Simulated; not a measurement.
**BiBr3 (ReO3 type): other levels of theory at one geometry**

How much do the gap and the pressure of BiBr3 (ReO3 type) depend on the functional and spin–orbit coupling? This structure was made by substitution into a known type, so it needn't be the compound's stable form.

Method: DFT at several levels, plane waves, PAW.

### 1 The system as given

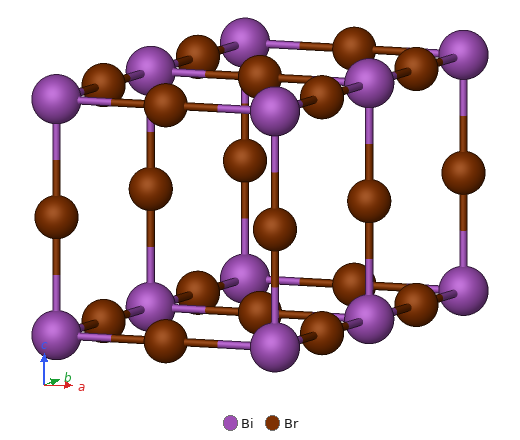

The starting structure, seen slightly off an axis (bismuth purple, bromine brown). 1×2×1 cells are drawn. Atoms on the faces are drawn again on the opposite ones.

Structure file:

```
Bi Br
1.0
     5.73541    0.00000    0.00000
     0.00000    5.73541    0.00000
     0.00000    0.00000    5.73541
Bi Br
1 3
Cartesian
  0.0000 0.0000 0.0000
  2.8677 0.0000 0.0000
  0.0000 0.0000 2.8677
  0.0000 2.8677 0.0000
```

This cell comes from an earlier session at PBE: 47.167 Å³/atom at 0.00 GPa, on a 6×6×6 mesh, mesh gap 0.80 eV.

Levels to run: PBE+SOC; r²SCAN; PBEsol; LDA; HSE06. Hardware: 2 threads of Arm Neoverse V2, shared host.

### 2 PBE+SOC

input.yaml

```yaml
crystal:
  lattice:
    - [5.7354140444, 0.0, 0.0]
    - [0.0, 5.7354140444, 0.0]
    - [0.0, 0.0, 5.7354140444]
  atoms:
    - { symbol: Bi, position: [0.0, 0.0, 0.0] }
    - { symbol: Br, position: [0.5, 0.0, 0.0] }
    - { symbol: Br, position: [0.0, 0.0, 0.5] }
    - { symbol: Br, position: [0.0, 0.5, 0.0] }
basis:
  ecutwfc: 420
  ecutrho_ratio: 4
kpoints:
  mp_grid: { grid: [6, 6, 6] }
hamiltonian:
  xc: pbe
scf:
  occupations: { method: gaussian, width: 0.05 }
output:
  forces: true
  stress: true
  eigenvalues: true
  populations: true
  dos: { projected: true, de: 0.02 }
  write_density: true
  write_potential: true
  elf: true
  volumetric_format: npy
magnetization:
  noncollinear: true
  spin_orbit: true
```

On the command line:

```bash
$ dft run input.yaml --threads 2 --pin off --max-ram 2662MiB --backend cpu --events-out ev --progress --plain --runs-dir out
```

The program printed:

```text
Warning: RAYON_NUM_THREADS=2 ignored (pool sized by the plan → 2); use --threads N
Engine: dft, aarch64-unknown-linux-gnu
Pseudopotentials: kind: paw_fr
Pseudopotential: Bi, paw_fr, valence charge 15, recommended cutoff 420 eV (normal), Bi.paw#standard-fr
Pseudopotential: Br, paw_fr, valence charge 7, recommended cutoff 420 eV (normal), Br.paw#standard-fr
Functional definition: PBE
  parameter kappa = 0.804
  parameter beta = 0.06672455060314922
  exchange = pbe_x(kappa = kappa, mu = beta*pi^2/3)
  correlation = pbe_c(beta = beta)
non-collinear run that drives no moment, with spin-orbit: no starting moment large enough to seed its density (crystal.atoms[].spin), no starting occupations that ask for one, no magnetisation constraint and no magnetic field, so the semilocal B_xc is pinned to zero
Crystal: 4 atoms, lattice volume = 188.666 Å³
Basis set: ecut = 420 eV, 3743 PW (Γ), exchange–correlation on 80×80×80 points (8 copies of the dense FFT grid, shifted against one another)
Bands: 44, of which v1, the nominal top of the filled ones, is band 36 counted from 1 (35 counted from 0)
Symmetry: 48 space group operations + 48 with time reversal
Magnetic group: BNS 221.93 (UNI 1595), of the structure as read, at distance tolerance 5.7e-5 Å
k-points: 20 of 216
Projection manifold: j_resolved (fully-relativistic pseudo-atomic orbitals)
Non-local potential: Bi, projectors of the file, l = 0: 2, l = 1: 4, l = 2: 4, l = 3: 4
Non-local potential: Br, projectors of the file, l = 0: 2, l = 1: 4, l = 2: 4
PAW form: soft (Blöchl's): semilocal exchange-correlation on the pseudo side does not see the compensation charge
PAW one-centre angular grid: Bi, 590 points (default); XC on 96 Gauss nodes
PAW one-centre angular grid: Br, 110 points (default); XC on 64 Gauss nodes
Initial density: superposition of atomic densities (chi_scale 0.1, normalization cell, long waves kept (reshape's long-wave potential 0.03 eV rms))
Initial wavefunctions: pseudopotential atomic-orbital guess
Functional: x = pbe(κ = 0.804, μ = 0.2195149727645171), c = pbe(β = 0.06672455060314922)
SCF iter   1: F=—  HF=-20791.453662 eV  |F-HF|=—  |Δ(HF+E_count)|=         —  Δρ=1.81e-2  dr2=5.10e-1  dr2_m=0.00e0 (ungated)  ethr=3.10e-3  |M|=0.00e0 ∫|m|=0.00e0 μB  |m|>n=0.0e0 m-floor=0.0e0 τ_xc=0.0e0  β_m=0.30  ⟨swp⟩=11.8  Hψ=2501  notcnv=0  defer=6
preconditioner: auto → Resta (q_TF=auto, 2.070 Å⁻¹)  ε∞=3.2  [insulator: Δε(μ)=0.495 eV  Ē_g=9.326 eV  σ=0.050 eV  W_gap=1.00  n_scr=26 (ndim 8)  ℏωp=13.8 eV  f_vac=0.268  D(μ)=0.00/eV (n_scr^D=0)  ε∞_Penn≈3.2]
spin=Noncollinear: Resta preconditioning applied to the charge; magnetization (m_x, m_y, m_z) channels mix plain (no charge-response kernel on spin).
SCF iter   2: F=—  HF=-20791.342628 eV  |F-HF|=—  |Δ(HF+E_count)|=   1.11e-1  Δρ=1.19e-2  dr2=2.19e-1  dr2_m=0.00e0 (ungated)  ethr=1.42e-3  |M|=0.00e0 ∫|m|=0.00e0 μB  |m|>n=0.0e0 m-floor=0.0e0 τ_xc=0.0e0  β_m=0.57  ⟨swp⟩=2.0  Hψ=572  notcnv=0  defer=32
SCF iter   3: F=—  HF=-20791.289876 eV  |F-HF|=—  |Δ(HF+E_count)|=   5.28e-2  Δρ=2.02e-3  dr2=6.15e-3  dr2_m=0.00e0 (ungated)  ethr=6.09e-4  |M|=0.00e0 ∫|m|=0.00e0 μB  |m|>n=0.0e0 m-floor=0.0e0 τ_xc=0.0e0  β_m=0.78  ⟨swp⟩=2.9  Hψ=864  notcnv=0  defer=38
SCF iter   4: F=—  HF=-20791.292715 eV  |F-HF|=—  |Δ(HF+E_count)|=   2.84e-3  Δρ=3.80e-4  dr2=3.45e-4  dr2_m=0.00e0 (ungated)  ethr=1.71e-5  |M|=0.00e0 ∫|m|=0.00e0 μB  |m|>n=0.0e0 m-floor=0.0e0 τ_xc=0.0e0  β_m=0.85  ⟨swp⟩=2.0  Hψ=676  notcnv=0  defer=50
SCF iter   5: F=—  HF=-20791.292828 eV  |F-HF|=—  |Δ(HF+E_count)|=   1.13e-4  Δρ=9.62e-5  dr2=1.97e-5  dr2_m=0.00e0 (ungated)  ethr=9.58e-7  |M|=0.00e0 ∫|m|=0.00e0 μB  |m|>n=0.0e0 m-floor=0.0e0 τ_xc=0.0e0  β_m=0.92  ⟨swp⟩=2.0  Hψ=692  notcnv=0  defer=50
SCF iter   6: F=—  HF=-20791.292789 eV  |F-HF|=—  |Δ(HF+E_count)|=   3.91e-5  Δρ=1.64e-5  dr2=7.78e-7  dr2_m=0.00e0 (ungated)  ethr=5.48e-8  |M|=0.00e0 ∫|m|=0.00e0 μB  |m|>n=0.0e0 m-floor=0.0e0 τ_xc=0.0e0  β_m=0.96  ⟨swp⟩=2.0  Hψ=763  notcnv=0  defer=50
SCF iter   7: F=-20791.292790 eV  HF=-20791.292790 eV  |F-HF|=1.89e-8  |Δ(HF+E_count)|=   1.09e-6  Δρ=4.42e-6  dr2=6.49e-8  dr2_m=0.00e0 (ungated)  ethr=2.78e-10  |M|=0.00e0 ∫|m|=0.00e0 μB  |m|>n=0.0e0 m-floor=0.0e0 τ_xc=0.0e0  ⟨swp⟩=18.4  Hψ=3944  notcnv=0
SCF 1 converged in 7 iterations: F = -20791.292790 eV  dr2 = 6.49e-8
WARN: The input density's exchange-correlation potential varies sharply where the density is thin. Do not read a vacuum level from v_tot or v_xc, or from such a field of the output density. On a cell that repeats whose density bears no net charge and no dipole along the vacuum's axis use v_es (v_loc + v_h of the components); under efield.dipole_correction with no amplitude use v_es + v_field, which holds any external_charges[].barrier, or the levels of the report's work_function block, which leave it out; under a non-zero efield.amplitude the vacuum is tilted and has no level; on a cell that repeats and bears such a dipole with no correction it is tilted too, and efield.dipole_correction with no amplitude gives each side of its ramp a level where efield: is served; in a cell that repeats whose density bears a net charge (total_charge, or a fill off its count) it is curved and has none; of a slab under crystal.periodic whose density bears no net charge use v_es, which has a level on each side, short of where the two are joined; of another it falls or rises all the way out and has none; of a slab beside external_charges read slab_vacuum_level instead, which it has where they leave it neutral. The grid or the basis barely resolves most such structure, and the values can differ between equally converged runs; as a rule a tighter scf.convergence.dr2_threshold does not remove it. Where the density itself ripples (under the LDA too) a higher basis.ecutwfc lessens it. The files hold the spikes' plane waves up to the density's cutoff. Files: v_tot and the like, and their columns of v_z.tsv (output.write_potential); v_xc and the like, and their columns of v_comp_z.tsv (output.write_potential_components); where files of the output density stand in their place, no point of their own thin density is over the threshold below, and this is of outcome.potential() and, of a run that writes arrays (npy), the arrays of these names. Measured: with its Gaussian average of σ = 0.25 Å subtracted twice, the exchange-correlation potential is over 0.1 eV at 329 of the grid points where the equally averaged density (valence and model cores) is under 1e-3 e/Å³, and 1.22 eV at the most among them, at an averaged density of 1.9e-4 e/Å³. See output.write_potential in the manual, Limitations
SCF converged after 7 iterations
Magnetization: |M| = 0.0000 μB,  M = (+0.0000, +0.0000, +0.0000) μB
Absolute magnetization: 0.0000 μB (∫|m|)
  site 0: m = (+0.0000, +0.0000, +0.0000) μB, |m| = 0.0000 μB  (R = 1.18 Å)
  site 1: m = (+0.0000, +0.0000, +0.0000) μB, |m| = 0.0000 μB  (R = 1.18 Å)
  site 2: m = (+0.0000, +0.0000, +0.0000) μB, |m| = 0.0000 μB  (R = 1.18 Å)
  site 3: m = (+0.0000, +0.0000, +0.0000) μB, |m| = 0.0000 μB  (R = 1.18 Å)
Free energy (F): -20791.292790 eV
Harris-Foulkes:  -20791.292790 eV  (|F-HF|=1.89e-8)
Internal energy: -20791.292790 eV  (E = F + TS)
E sigma→0 (E₀):  -20791.292790 eV
Fermi energy:    0.402191 eV
--- Per-component energies (eV) ---
  E_band       = -343.098606
  E_kinetic    = 699.177391
  E_local      = -3476.123237  (includes V_loc(G=0)·N_el)
  E_nonlocal   = 774.422016
  E_hartree    = 1217.195882
  E_xc         = -943.168375
  E_vxc        = -452.351269  (∫ρ·V_xc dr)
  E_paw        = -17446.972039  (= ΣΔE_a)
  E_vpaw       = -322.623324  (= ΣTr[D̂ρ^β])
  E_aug_tail   = -0.000384  (compensation charges beyond the density's cutoff)
  E_ewald      = -1615.824044
  E_smearing   = -0.000000  (= −TS)
  E_closure    = -0.000000  (closes the sum)
  Σ components = -20791.292790   (vs F -20791.292790, Δ=0.00e0)
--- Forces (eV/Å), atoms counted from 1 ---
  atom   1  Bi    -0.00000000     0.00000000    -0.00000000
  atom   2  Br    -0.00000000    -0.00000000     0.00000000
  atom   3  Br     0.00000000     0.00000000     0.00000000
  atom   4  Br     0.00000000     0.00000000     0.00000000
  max |Σ_I F_I| component: 4.31e-30 eV/Å
--- Stress (GPa, compression-positive) ---
        0.151664       0.000000       0.000000
        0.000000       0.151664       0.000000
       -0.000000      -0.000000       0.151664
  P = ⅓ Tr σ = 0.1517 GPa (1.517 kbar)
--- Band table (eV; the first three rows and the last of 20) ---
  k-point 0: bands = ["-23.9642", "-23.9642", "-23.9642", "-23.9642", "-20.9885", "-20.9885", "-20.9885", "-20.9885", "-20.9541", "-20.9541", "-13.8906", "-13.8906", "-12.8891", "-12.8891", "-12.8891", "-12.8891", "-8.3437", "-8.3437", "-4.3118", "-4.3118", "-3.6710", "-3.6710", "-3.6710", "-3.6710", "-0.8419", "-0.8419", "-0.6031", "-0.6031", "-0.6031", "-0.6031", "-0.3651", "-0.3651", "-0.3651", "-0.3651", "-0.3505", "-0.3505", "4.6930", "4.6930", "5.7448", "5.7448", "6.8469", "6.8469", "6.8469", "6.8469"]
  k-point 1: bands = ["-23.9642", "-23.9642", "-23.9639", "-23.9639", "-20.9885", "-20.9885", "-20.9870", "-20.9870", "-20.9541", "-20.9541", "-13.8420", "-13.8420", "-12.9398", "-12.9398", "-12.8887", "-12.8887", "-8.5335", "-8.5335", "-4.1853", "-4.1853", "-3.6494", "-3.6494", "-3.2692", "-3.2692", "-0.8662", "-0.8662", "-0.6383", "-0.6383", "-0.6147", "-0.6147", "-0.4115", "-0.4115", "-0.3899", "-0.3899", "-0.3611", "-0.3611", "4.2856", "4.2856", "5.9309", "5.9309", "6.2359", "6.2359", "6.6130", "6.6130"]
  k-point 2: bands = ["-23.9643", "-23.9643", "-23.9632", "-23.9632", "-20.9885", "-20.9885", "-20.9842", "-20.9842", "-20.9542", "-20.9542", "-13.7193", "-13.7193", "-13.0679", "-13.0679", "-12.8879", "-12.8879", "-8.8466", "-8.8466", "-4.0774", "-4.0774", "-3.6046", "-3.6046", "-2.1821", "-2.1821", "-0.9368", "-0.9368", "-0.6786", "-0.6786", "-0.6364", "-0.6364", "-0.5182", "-0.5182", "-0.4422", "-0.4422", "-0.3696", "-0.3696", "3.0317", "3.0317", "5.5424", "5.5424", "6.3837", "6.3837", "6.5626", "6.5626"]
  k-point 19: bands = ["-23.9622", "-23.9622", "-23.9622", "-23.9622", "-20.9800", "-20.9800", "-20.9800", "-20.9800", "-20.9548", "-20.9548", "-13.1761", "-13.1761", "-13.1420", "-13.1420", "-13.1420", "-13.1420", "-10.3331", "-10.3331", "-1.6004", "-1.6004", "-1.6004", "-1.6004", "-1.2731", "-1.2731", "-1.2022", "-1.2022", "-1.2022", "-1.2022", "-0.2474", "-0.2474", "-0.2144", "-0.2144", "0.1132", "0.1132", "0.1132", "0.1132", "0.6346", "0.6346", "2.0519", "2.0519", "2.0519", "2.0519", "6.9683", "6.9683"]
--- Löwdin populations: 4 sites ---
  site symbol       q [e]
     0     Bi     14.0906
     1     Br      7.2610
     2     Br      7.2610
     3     Br      7.2610
  spilling = 0.003510 (of n_electrons = 36.000000)
```

It took 22 s on 2 threads of Arm Neoverse V2, shared host; peak memory 0.74 GiB.

In short: volume 47.167 Å³/atom, pressure 0.15 GPa, mesh gap 0.48 eV.

States per cell in windows of 1 eV (zero at the valence-band top), total and by projection:

```csv
from,to,total,Br 4p,Bi 6p
-7,-6,0.00,0.00,0.00
-6,-5,0.00,0.00,0.00
-5,-4,0.43,0.25,0.18
-4,-3,2.37,1.48,0.83
-3,-2,1.86,1.33,0.42
-2,-1,4.52,4.21,0.20
-1,0,8.81,8.49,0.14
0,1,0.10,0.04,0.05
1,2,0.86,0.29,0.48
2,3,1.08,0.32,0.64
3,4,1.15,0.31,0.71
```

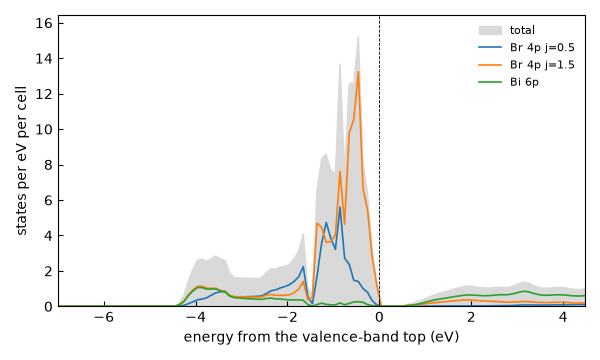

Total and projected density of states, in bins of 0.1 eV; the range shown is -7 to 4.47569 eV.

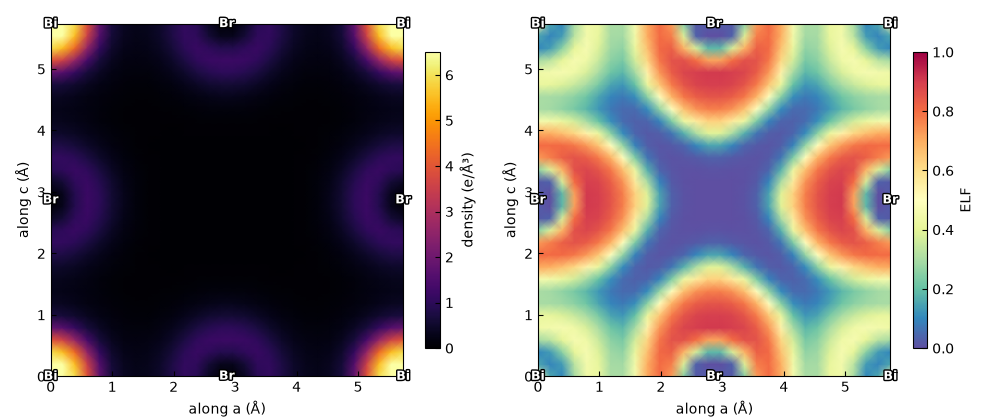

Density (left) and ELF (right) in a lattice plane of the grid's cell (edges 5.74 and 5.74 Å, at 0.000 of the third edge), which holds Bi and Br. Only atoms in the plane are labelled; the density scale stops at 6.50 e/Å³. Both are smooth fields of the valence electrons: close to the nuclei they are not physical.

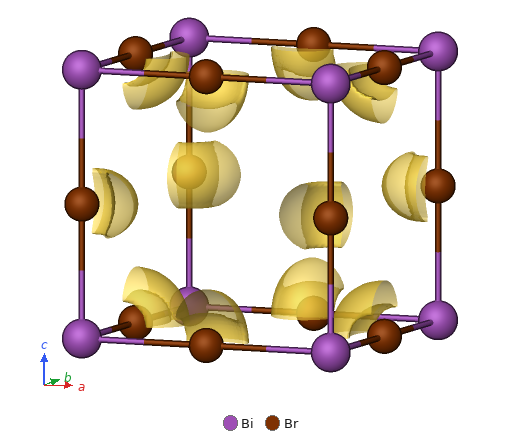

Surface of ELF = 0.85, drawn in one cell.

The highest ELF values outside the cores: 0.91 beside Br, off the lines to its neighbours, 0.9 Å from Br.

### 3 r²SCAN

Changes to input.yaml since step 2:

```diff
@@ -11,3 +11,3 @@
 basis:
-  ecutwfc: 420
+  ecutwfc: 500
   ecutrho_ratio: 4
@@ -16,3 +16,3 @@
 hamiltonian:
-  xc: pbe
+  xc: r2scan
 scf:
@@ -24,3 +24,2 @@
   populations: true
-  dos: { projected: true, de: 0.02 }
   write_density: true
@@ -29,4 +28 @@
   volumetric_format: npy
-magnetization:
-  noncollinear: true
-  spin_orbit: true
```

On the command line:

```bash
$ dft run input.yaml --threads 2 --pin off --max-ram 2662MiB --backend cpu --events-out ev --progress --plain --runs-dir out
```

The program printed, shortened:

```text
Warning: RAYON_NUM_THREADS=2 ignored (pool sized by the plan → 2); use --threads N
[...]
Pseudopotentials: kind: paw
Pseudopotential: Bi, paw, valence charge 15, recommended cutoff 500 eV (meta_gga), Bi.paw
Pseudopotential: Br, paw, valence charge 7, recommended cutoff 500 eV (meta_gga), Br.paw
Functional definition: r2SCAN
[...]
Crystal: 4 atoms, lattice volume = 188.666 Å³
Basis set: ecut = 500 eV, 4801 PW (Γ), exchange–correlation on 180×180×180 points (64 copies of the dense FFT grid, shifted against one another)
Bands: 22, of which v1, the nominal top of the filled ones, is band 18 counted from 1 (17 counted from 0)
Symmetry: 48 space group operations
Space group: Pm-3m (ITA 221), of the structure as read, at distance tolerance 5.7e-5 Å
k-points: 20 of 216
[...]
SCF iter   1: F=—  HF=-20792.370381 eV  |F-HF|=—  |Δ(HF+E_count)|=         —  Δρ=3.51e-3  dr2=5.74e-2  dr2_τ=1.67e-2  ethr=1.77e-3  ⟨swp⟩=8.1  Hψ=2488  notcnv=0
[...]
WARN: The input density's exchange-correlation potential varies sharply where the density is thin. Do not read a vacuum level from v_tot or v_xc, or from such a field of the output density. On a cell that repeats whose density bears no net charge and no dipole along the vacuum's axis use [...]
SCF converged after 6 iterations
Free energy (F): -20792.373863 eV
[...]
E sigma→0 (E₀):  -20792.373863 eV
Fermi energy:    0.789207 eV
[...]
--- Forces (eV/Å), atoms counted from 1 ---
  atom   1  Bi    -0.00000000    -0.00000000     0.00000000
  atom   2  Br     0.00000000    -0.00000000     0.00000000
  atom   3  Br     0.00000000    -0.00000000    -0.00000000
  atom   4  Br     0.00000000    -0.00000000    -0.00000000
[...]
--- Stress (GPa, compression-positive) ---
       -0.686390       0.000000       0.000000
        0.000000      -0.686390       0.000000
        0.000000       0.000000      -0.686390
  P = ⅓ Tr σ = -0.6864 GPa (-6.864 kbar)
--- Band table (eV; the first three rows and the last of 20) ---
[... band rows left out ...]
[...]
--- Löwdin populations: 4 sites ---
  site symbol       q [e]
     0     Bi     13.9251
     1     Br      7.3140
     2     Br      7.3140
     3     Br      7.3140
  spilling = 0.003694 (of n_electrons = 36.000000)
```

Wall time 8.4 s (2 threads of Arm Neoverse V2, shared host); peak memory 0.87 GiB.

In short: volume 47.167 Å³/atom, pressure -0.69 GPa, gap on the mesh 1.05 eV.

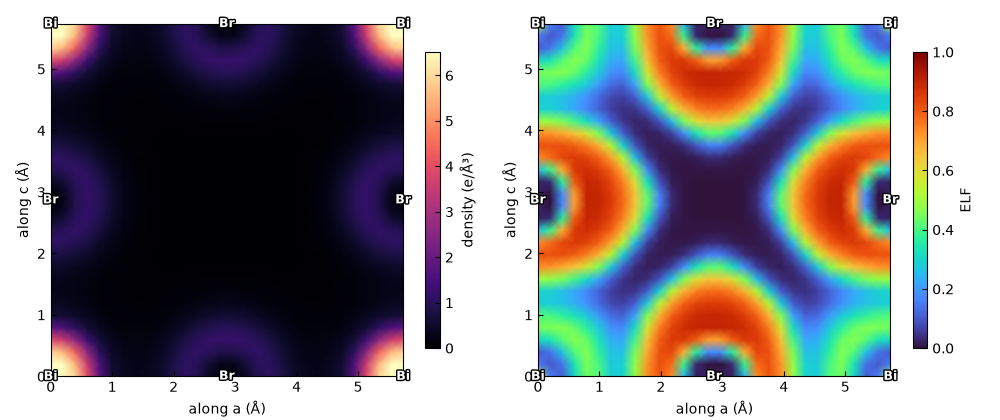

Density (left) and ELF (right) in a lattice plane of the grid's cell (edges 5.74 and 5.74 Å, at 0.000 of the third edge), which holds Bi and Br. Only atoms in the plane are labelled; the density scale stops at 6.51 e/Å³. Both are smooth fields of the valence electrons: close to the nuclei they are not physical.

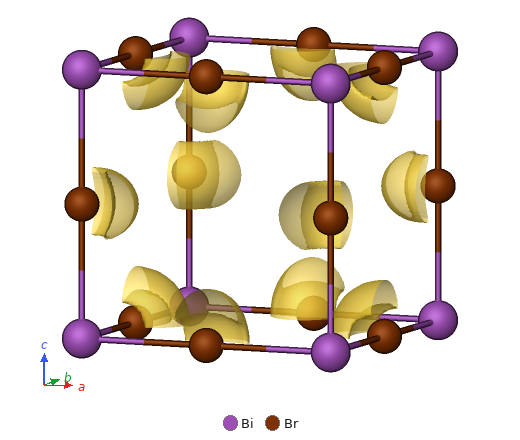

Surface of ELF = 0.85, drawn in one cell.

The highest ELF values outside the cores: 0.91 beside Br, off the lines to its neighbours, 0.9 Å from Br.

### 4 PBEsol

Changes to input.yaml since step 3:

```diff
@@ -11,3 +11,3 @@
 basis:
-  ecutwfc: 500
+  ecutwfc: 420
   ecutrho_ratio: 4
@@ -16,3 +16,3 @@
 hamiltonian:
-  xc: r2scan
+  xc: pbesol
 scf:
@@ -24,5 +24 @@
   populations: true
-  write_density: true
-  write_potential: true
-  elf: true
-  volumetric_format: npy
```

On the command line:

```bash
$ dft run input.yaml --threads 2 --pin off --max-ram 2662MiB --backend cpu --events-out ev --progress --plain --runs-dir out
```

The program printed, shortened:

```text
Warning: RAYON_NUM_THREADS=2 ignored (pool sized by the plan → 2); use --threads N
[...]
Pseudopotentials: kind: paw
Pseudopotential: Bi, paw, valence charge 15, recommended cutoff 420 eV (normal), Bi.paw
Pseudopotential: Br, paw, valence charge 7, recommended cutoff 420 eV (normal), Br.paw
Functional definition: PBEsol
[...]
Crystal: 4 atoms, lattice volume = 188.666 Å³
Basis set: ecut = 420 eV, 3743 PW (Γ), exchange–correlation on 80×80×80 points (8 copies of the dense FFT grid, shifted against one another)
Bands: 22, of which v1, the nominal top of the filled ones, is band 18 counted from 1 (17 counted from 0)
Symmetry: 48 space group operations
Space group: Pm-3m (ITA 221), of the structure as read, at distance tolerance 5.7e-5 Å
k-points: 20 of 216
[...]
SCF iter   1: F=—  HF=-20453.732576 eV  |F-HF|=—  |Δ(HF+E_count)|=         —  Δρ=1.82e-3  dr2=8.52e-3  ethr=1.77e-3  ⟨swp⟩=7.7  Hψ=2536  notcnv=0
[...]
SCF iter   6: F=-20453.737011 eV  HF=-20453.737011 eV  |F-HF|=4.87e-8  |Δ(HF+E_count)|=   1.05e-6  Δρ=4.99e-6  dr2=7.79e-8  ethr=2.78e-10  ⟨swp⟩=9.1  Hψ=2314  notcnv=0
[...]
SCF converged after 6 iterations
Free energy (F): -20453.737011 eV
[...]
E sigma→0 (E₀):  -20453.737011 eV
Fermi energy:    0.781723 eV
[...]
--- Forces (eV/Å), atoms counted from 1 ---
  atom   1  Bi    -0.00000000    -0.00000000     0.00000000
  atom   2  Br     0.00000000    -0.00000000    -0.00000000
  atom   3  Br     0.00000000     0.00000000     0.00000000
  atom   4  Br     0.00000000     0.00000000     0.00000000
[...]
--- Stress (GPa, compression-positive) ---
       -1.167032       0.000000       0.000000
       -0.000000      -1.167032       0.000000
       -0.000000       0.000000      -1.167032
  P = ⅓ Tr σ = -1.1670 GPa (-11.670 kbar)
--- Band table (eV; the first three rows and the last of 20) ---
[... band rows left out ...]
[...]
--- Löwdin populations: 4 sites ---
  site symbol       q [e]
     0     Bi     14.0515
     1     Br      7.2710
     2     Br      7.2710
     3     Br      7.2710
  spilling = 0.003761 (of n_electrons = 36.000000)
```

Wall time 3.1 s (2 threads of Arm Neoverse V2, shared host); peak memory 0.42 GiB.

Result: volume 47.167 Å³/atom, pressure -1.17 GPa, mesh gap 0.72 eV.

(Part 1 of 2 ends here.)
